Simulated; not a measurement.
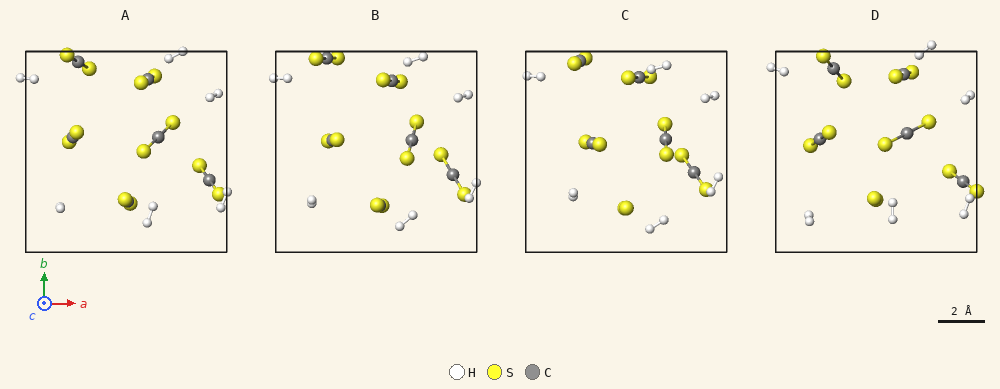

4 geometries from one relaxation of an amorphous cell of composition H2CS2, in shuffled order. The picture is a ball-and-stick view of the cell of the calculation, seen along the c axis.

The cell holds 6 H2 + 6 CS2. The run prepares the start of a later molecular dynamics calculation, from a guessed geometry.

These are results of an electronic-structure code, DFT PBE-D3(BJ), scalar-relativistic, plane waves, PAW, not measurements. Settings: plane-wave cutoff 420 eV; k-point mesh 1 × 1 × 1; occupations fermi dirac; smearing width 0.05 eV; no spin polarisation; atoms relaxed in a fixed cell; force threshold 0.3 eV/Å; at most 15 steps.

Question: Put them in the order of the run, from the start to the converged end.

Answer: C, B, A, D. They are steps 0, 4, 11, 15, at +68.3 meV per atom, +18.6 meV per atom, +7.4 meV per atom relative to the last. Over 13 accepted moves (15 points after the start) the energy falls by 68.3 meV per atom. The largest force component goes from 0.69 to 0.24 eV/Å. 2 steps only repeated the SCF at the same geometry. The forces were under the threshold at step 5 (counted from 0), but the run went on from there. An S atom moves most: 1.48 Å roughly along [−3 1 0]. Largest moves by element: S 1.48 Å, H 1.45 Å, C 1.12 Å. The cell stays as it was. Some distances before and after: H–H 0.737 → 0.755 Å, C–S 1.561 → 1.566 Å.

Timing: a run of the PBE-D3(BJ) relaxation behind this (30 atoms in its input) took 63 s on one thread of Arm Neoverse V2. Command: `dft run input.yaml --threads 1 --pin off --max-ram 3072MiB --backend cpu --events-out ev --progress --plain --runs-dir out`. The host was shared, and the program was a development build.
